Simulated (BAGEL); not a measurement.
**CH5GeO (SMILES [CH3][GeH][OH]): UHF/cc-pVDZ (density fitting with qzvpp-jkfit)**

Aim: the vertical ionisation energy of CH5GeO at UHF/cc-pVDZ (density fitting with qzvpp-jkfit), from 2 runs. 

The results are computed with BAGEL 1.2.2.

2 further runs of the same task are left out: 1 that didn't finish, 1 set aside as unsound or not needed.

### Step 1. The structure to begin with

CH5GeO has 8 atoms, charge 0, and is taken as a doublet. SMILES: `[CH3][GeH][OH]`. The shape is that of a PBE0-D4/def2-TZVP optimisation. This is one conformer, not always the lowest.

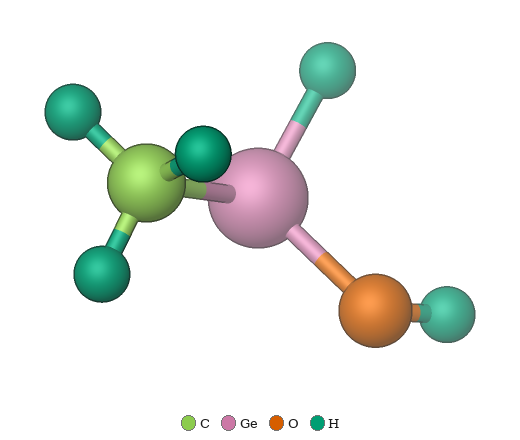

Viewed from a chosen angle; carbon green, germanium pink, oxygen orange, hydrogen teal.

### Step 2. The energy at UHF/cc-pVDZ (density fitting with qzvpp-jkfit)

File hf.json:

```json
{ "bagel": [

{
  "title": "molecule",
  "basis": "cc-pvdz.json",
  "df_basis": "qzvpp-jkfit",
  "angstrom": "true",
  "geometry": [
    { "atom": "C", "xyz": [   -0.669700,    0.837400,   -0.542800 ] },
    { "atom": "Ge", "xyz": [    0.882200,   -0.278900,   -0.139000 ] },
    { "atom": "O", "xyz": [    0.160100,   -1.768900,    0.546400 ] },
    { "atom": "H", "xyz": [   -0.349800,    1.807700,   -0.923500 ] },
    { "atom": "H", "xyz": [   -1.247600,    0.978300,    0.373300 ] },
    { "atom": "H", "xyz": [   -1.296000,    0.347300,   -1.287700 ] },
    { "atom": "H", "xyz": [    1.802100,    0.357700,    0.954000 ] },
    { "atom": "H", "xyz": [    0.810900,   -2.337900,    0.963600 ] }
  ]
},
{ "title": "uhf", "nopen": 1 },
{ "title": "print", "file": "orbitals.molden", "orbitals": "true" }

]}
```

The basis set cc-pVDZ is read from a file made from the Basis Set Exchange's data (not shown).

Launch:

```bash
$ BAGEL_NUM_THREADS=1 BAGEL hf.json > hf.out
```

The log of the run:

```text
* using 1 threads per process

  ===============================================================
  ===============================================================

  *** Geometry ***

  { "atom" : "C", "xyz" : [     -1.265550,      1.582457,     -1.025743 ] },
  { "atom" : "Ge", "xyz" : [      1.667116,     -0.527045,     -0.262672 ] },
  { "atom" : "O", "xyz" : [      0.302545,     -3.342737,      1.032546 ] },
  { "atom" : "H", "xyz" : [     -0.661026,      3.416058,     -1.745162 ] },
  { "atom" : "H", "xyz" : [     -2.357622,      1.848719,      0.705435 ] },
  { "atom" : "H", "xyz" : [     -2.449085,      0.656302,     -2.433400 ] },
  { "atom" : "H", "xyz" : [      3.405475,      0.675955,      1.802799 ] },
  { "atom" : "H", "xyz" : [      1.532379,     -4.417991,      1.820940 ] },

  Number of auxiliary basis functions:      508

  Since a DF basis is specified, we compute 2- and 3-index integrals:
    o Being stored without compression. Storage requirement is 0.026 GB

  Number of basis functions:       80
  Number of electrons      :       51

    * METHOD: MOLECULE                             0.28

  *** Open-shell HF ***

  === Nuclear Repulsion ===
   196.6527064697

      * DIIS with orbital gradients will be used.

  === UHF iteration (cc-pvdz.json) ===
      0      -2190.70294487          0.03729632           0.14
      1      -2190.85703096          0.02714285           0.14
      2      -2190.91875920          0.01711129           0.14
      3      -2190.96914560          0.00151900           0.14
      4      -2190.96992119          0.00063439           0.14
      5      -2190.97007220          0.00017680           0.14
      6      -2190.97010816          0.00007156           0.13
      7      -2190.97011857          0.00002419           0.14
      8      -2190.97012070          0.00000930           0.14
      9      -2190.97012118          0.00000477           0.14
     10      -2190.97012131          0.00000218           0.14
     11      -2190.97012133          0.00000110           0.14
     12      -2190.97012134          0.00000050           0.14
     13      -2190.97012134          0.00000018           0.14
     14      -2190.97012134          0.00000009           0.14
     15      -2190.97012134          0.00000004           0.14
     16      -2190.97012134          0.00000002           0.14
     17      -2190.97012134          0.00000001           0.14
     18      -2190.97012134          0.00000001           0.14
    * SCF iteration converged.

    * S^2 (UHF) is 0.7544

    * Permanent dipole moment:
           (   -0.423570,    -0.249649,     0.107294) a.u.

    * METHOD: UHF                                  2.82

    * METHOD: PRINT                                0.02

  ===============================================================
```

Wall time 3.3 s (1 thread of Arm Neoverse V1, shared host); peak memory 0.12 GiB.

### Step 3. The singlet cation at the same level

File job.json:

```json
{ "bagel" : [

{
  "title" : "molecule",
  "basis" : "cc-pvdz.json",
  "df_basis" : "qzvpp-jkfit",
  "angstrom" : true,
  "geometry" : [
    { "atom" : "C", "xyz" : [   -0.669700,    0.837400,   -0.542800 ] },
    { "atom" : "Ge", "xyz" : [    0.882200,   -0.278900,   -0.139000 ] },
    { "atom" : "O", "xyz" : [    0.160100,   -1.768900,    0.546400 ] },
    { "atom" : "H", "xyz" : [   -0.349800,    1.807700,   -0.923500 ] },
    { "atom" : "H", "xyz" : [   -1.247600,    0.978300,    0.373300 ] },
    { "atom" : "H", "xyz" : [   -1.296000,    0.347300,   -1.287700 ] },
    { "atom" : "H", "xyz" : [    1.802100,    0.357700,    0.954000 ] },
    { "atom" : "H", "xyz" : [    0.810900,   -2.337900,    0.963600 ] }
  ]
},
{
  "title" : "hf",
  "charge" : 1
},
{
  "title" : "print",
  "file" : "orbitals.molden",
  "orbitals" : true
}

]}
```

The basis set cc-pVDZ is read from a file made from the Basis Set Exchange's data (not shown).

Launch:

```bash
$ BAGEL_NUM_THREADS=1 BAGEL job.json > job.out
```

The log of the run:

```text
* using 1 threads per process

  ===============================================================
  ===============================================================

  *** Geometry ***

  { "atom" : "C", "xyz" : [     -1.265550,      1.582457,     -1.025743 ] },
  { "atom" : "Ge", "xyz" : [      1.667116,     -0.527045,     -0.262672 ] },
  { "atom" : "O", "xyz" : [      0.302545,     -3.342737,      1.032546 ] },
  { "atom" : "H", "xyz" : [     -0.661026,      3.416058,     -1.745162 ] },
  { "atom" : "H", "xyz" : [     -2.357622,      1.848719,      0.705435 ] },
  { "atom" : "H", "xyz" : [     -2.449085,      0.656302,     -2.433400 ] },
  { "atom" : "H", "xyz" : [      3.405475,      0.675955,      1.802799 ] },
  { "atom" : "H", "xyz" : [      1.532379,     -4.417991,      1.820940 ] },

  Number of auxiliary basis functions:      508

  Since a DF basis is specified, we compute 2- and 3-index integrals:
    o Being stored without compression. Storage requirement is 0.026 GB

  Number of basis functions:       80
  Number of electrons      :       51

    * METHOD: MOLECULE                             0.28

  *** RHF ***

  === Nuclear Repulsion ===
   196.6527064697

      * DIIS with orbital gradients will be used.

  === RHF iteration (cc-pvdz.json) ===
      0      -2190.41036539          0.01949317           0.07
      1      -2190.52766086          0.01719506           0.07
      2      -2190.68121092          0.00213846           0.07
      3      -2190.68425134          0.00087024           0.07
      4      -2190.68488062          0.00022689           0.07
      5      -2190.68494267          0.00008030           0.07
      6      -2190.68495546          0.00002898           0.07
      7      -2190.68495721          0.00000848           0.07
      8      -2190.68495735          0.00000464           0.07
      9      -2190.68495739          0.00000181           0.07
     10      -2190.68495739          0.00000058           0.07
     11      -2190.68495739          0.00000020           0.07
     12      -2190.68495739          0.00000008           0.07
     13      -2190.68495739          0.00000004           0.07
     14      -2190.68495739          0.00000001           0.07
     15      -2190.68495739          0.00000001           0.07
    * SCF iteration converged.

    * Permanent dipole moment:
           (   -0.965281,    -0.429718,     0.419922) a.u.

    * METHOD: HF                                   1.30

    * METHOD: PRINT                                0.02

  ===============================================================
```

Run time: 1.7 s. Hardware: 1 thread of Arm Neoverse V1, shared host; peak memory 0.12 GiB.

### Step 4. What came out

Level: UHF/cc-pVDZ (density fitting with qzvpp-jkfit).

| quantity | value |
| --- | --- |
| doublet CH5GeO: total energy | -2190.97012 Eh |
| doublet CH5GeO: dipole moment | 1.28 D |
| doublet CH5GeO: ⟨S²⟩ | 0.754 |
| singlet cation: total energy | -2190.68496 Eh |
| singlet cation: HOMO energy | -18.18 eV |
| singlet cation: LUMO energy | -6.88 eV |
| singlet cation: HOMO–LUMO gap | 11.30 eV |
| vertical ionisation energy (to the singlet cation) | 7.760 eV |

**Reading.** The vertical ionisation energy comes to 7.76 eV (179 kcal/mol). Only the singlet of the ionised species was computed; a triplet could lie lower.
